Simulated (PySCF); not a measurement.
# Excited-state calculation, with input and output: C₅H₁₃B

C₅H₁₃B, computed with TDDFT PBE0/def2-SVPD, vertical, gas phase, core orbitals frozen in the response (PySCF 2.14.0).

The geometry comes from this level: GFN2-xTB.

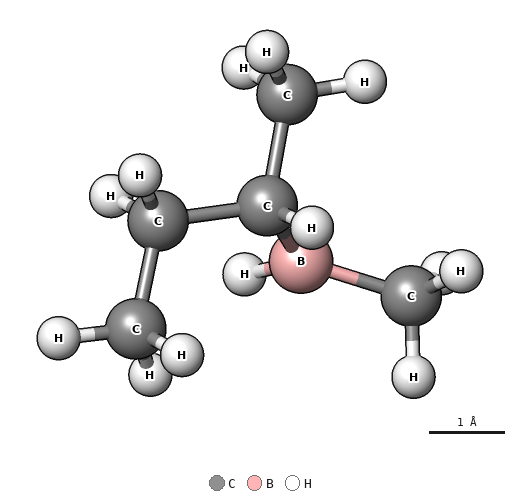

Fig. 1: The structure (ball-and-stick view, seen at a tilt). Bond lengths as drawn: B–C 1.57 to 1.59 Å, B–H 1.17 Å, C–C 1.52 to 1.54 Å and C–H 1.09 to 1.10 Å.

Input:
```
{"job": {"kind": "uv", "xc": "PBE0", "basis": "def2-SVPD", "nstates": 6, "ntriplets": 2}, "charge": 0, "multiplicity": 1}
C      2.485187    -0.223088     0.096276
B      1.002566    -0.628972    -0.222648
C     -0.158376     0.450355    -0.184215
C     -0.208004     1.096274    -1.582748
C     -1.541689    -0.108719     0.172605
C     -1.564299    -0.696359     1.578462
H      3.178820    -0.580042    -0.663586
H      2.794113    -0.708190     1.023176
H      2.644258     0.844871     0.225238
H      0.766386    -1.734543    -0.536277
H      0.065156     1.254597     0.526683
H     -0.444062     0.349706    -2.338167
H      0.749794     1.545631    -1.834318
H     -0.973026     1.870108    -1.616748
H     -2.288755     0.687461     0.104379
H     -1.817325    -0.882164    -0.547664
H     -1.288174     0.058202     2.312255
H     -0.855819    -1.518309     1.653776
H     -2.556554    -1.067568     1.826058
```

The first line tells a small driver script what to run in PySCF; the rest is the geometry in Å.

Launched with:
```bash
OMP_NUM_THREADS=1 python <driver script> task.json out
```

Log:
```
coarse grid: 14576 points
cycle   1  E = -222.6732445558  dE =  2.141e-01  |g| = 4.603e-01  |ddm| = 5.900e+00
cycle   2  E = -222.6629889930  dE =  1.026e-02  |g| = 5.098e-01  |ddm| = 1.481e+00
cycle   3  E = -222.7336971715  dE = -7.071e-02  |g| = 2.983e-02  |ddm| = 7.132e-01
cycle   4  E = -222.7338284871  dE = -1.313e-04  |g| = 1.991e-02  |ddm| = 8.597e-02
cycle   5  E = -222.7339278927  dE = -9.941e-05  |g| = 2.878e-03  |ddm| = 3.144e-02
cycle   6  E = -222.7339300263  dE = -2.134e-06  |g| = 3.409e-04  |ddm| = 6.272e-03
final grid: 137088 points
cycle   7  E = -222.7683685582  dE = -5.109e-05  |g| = 9.135e-03  |ddm| = 1.555e-01
cycle   8  E = -222.7683625646  dE =  5.994e-06  |g| = 1.033e-02  |ddm| = 3.060e-02
cycle   9  E = -222.7683910567  dE = -2.849e-05  |g| = 4.846e-04  |ddm| = 1.437e-02
cycle  10  E = -222.7683911091  dE = -5.239e-08  |g| = 1.907e-04  |ddm| = 1.167e-03
cycle  11  E = -222.7683911181  dE = -8.993e-09  |g| = 2.793e-05  |ddm| = 3.206e-04
cycle  12  E = -222.7683911183  dE = -2.032e-10  |g| = 5.258e-06  |ddm| = 9.034e-05
```

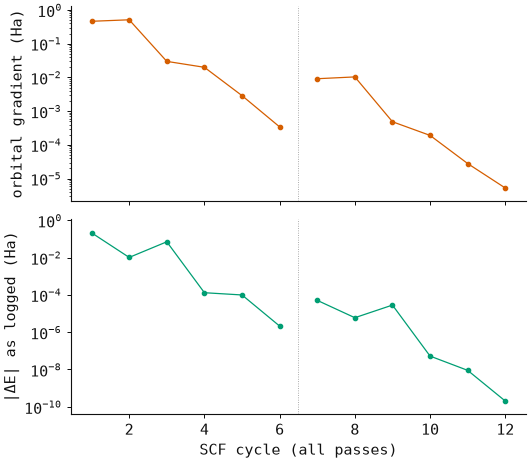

Fig. 2: Convergence of the self-consistent field: orbital gradient and size of the energy change against the SCF cycle. The dotted line marks the change from a coarse to the final integration grid. The first 6 cycles use a coarse grid, the final grid takes over at cycle 7, and the field converges after 12 cycles in all.

```
converged SCF energy = -222.7683911183

Static polarisability (au): isotropic 76.237, principal 67.650 77.663 83.398

Singlet excitations
state   eV       nm        f      main configurations
  1   5.5459    223.6   0.00607   H->L 0.98
  2   6.0968    203.4   0.00153   H-1->L 0.89
  3   7.0274    176.4   0.00487   H-2->L 0.44, H-3->L 0.40, H-1->L 0.10
  4   7.1992    172.2   0.01998   H-2->L 0.52, H-3->L 0.43
  5   7.7103    160.8   0.00090   H->L+1 0.97
  6   7.7802    159.4   0.00359   H-4->L 0.89, H-3->L 0.08

Triplet excitations (Tamm-Dancoff, eV): 4.9678 5.5323
```

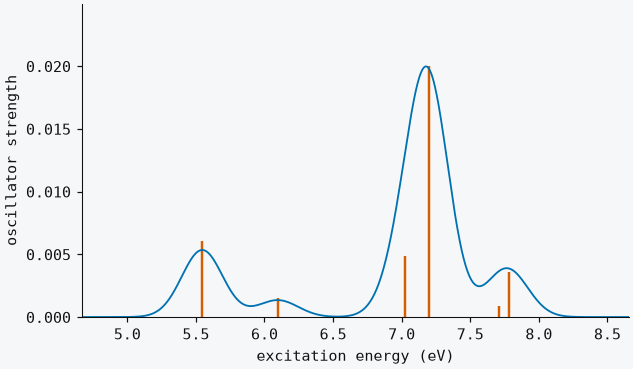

Fig. 3: Computed excitations as sticks (degenerate states added up, dark ones marked on the axis), with a Gaussian envelope of 0.35 eV full width at half maximum, scaled to the tallest. Of the 6 states the lowest lies at 5.55 eV (f = 0.006); the strongest line is at 7.20 eV, or 172 nm (f = 0.020).

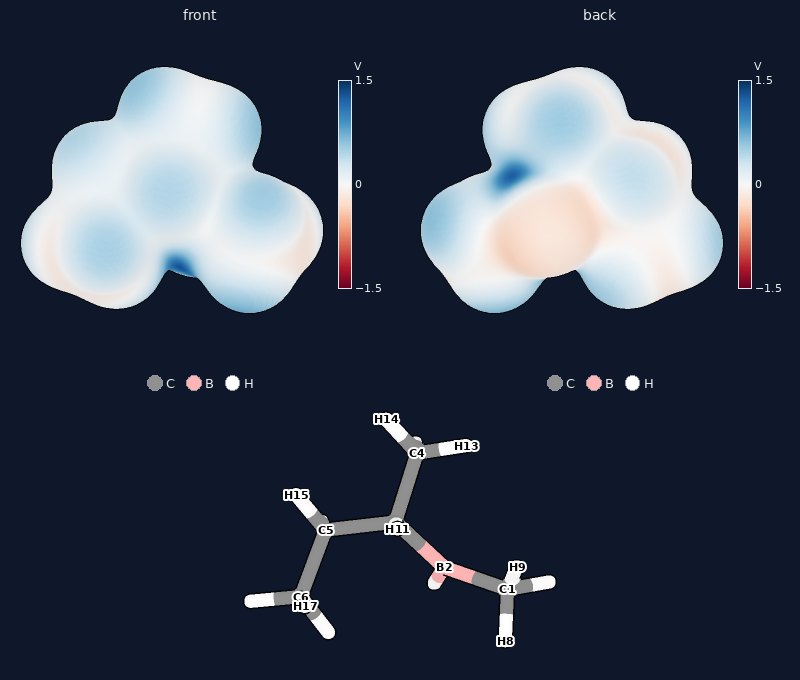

Fig. 4: The molecular electrostatic potential painted on the density surface at 0.002 e/bohr³, seen at a tilt and from behind; the colour scale runs from red (negative) to blue (positive). The bare structure is drawn below in the same view. A positive charge is drawn to the negative regions and a negative charge to the positive ones. Its dipole moment is 0.41 D.

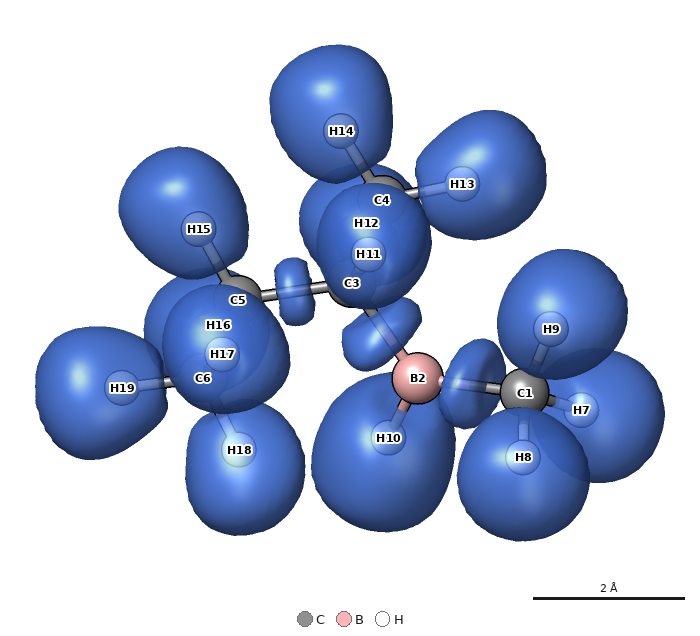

Fig. 5: Isosurface of the electron localisation function at 0.8 (blue), seen at a tilt. Core shells and regions of very low density are left out. The ELF exceeds this value in two regions between bonded B–C atoms (shared pairs), three regions between bonded C–C atoms (shared pairs) and 13 regions around hydrogen nuclei. Values along the shortest contacts: C–C (1.52 Å): the ELF peaks at about 0.95 between the atoms (a shared electron pair).

Key numbers:

- outcome: converged
- total energy: −222.768391 hartree
- HOMO: −8.05 eV
- LUMO: −0.79 eV
- dipole moment: 0.41 D
- mean polarisability: 76.24 a.u.
- lowest singlet excitation: 5.55 eV
- hardware: 1 CPU thread, shared host
- wall time: 43 s
- peak memory: 0.88 GiB

Hardware: one thread of Arm Neoverse V2. The machine was shared with other jobs.
